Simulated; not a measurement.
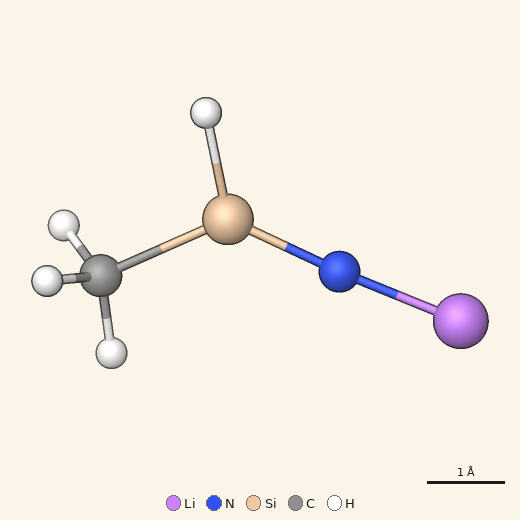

(Drawn from a calculation with the program.)

A ball-and-stick model of a molecule.

Describe the molecule.

The molecule is CH₄LiNSi. Coordination: 1 N linear; 1 Si trigonal planar; 1 C tetrahedral.

The run behind this (8 atoms in its input) took 25 s on 2 threads of Arm Neoverse V1. The host was shared, and the program was a development build.
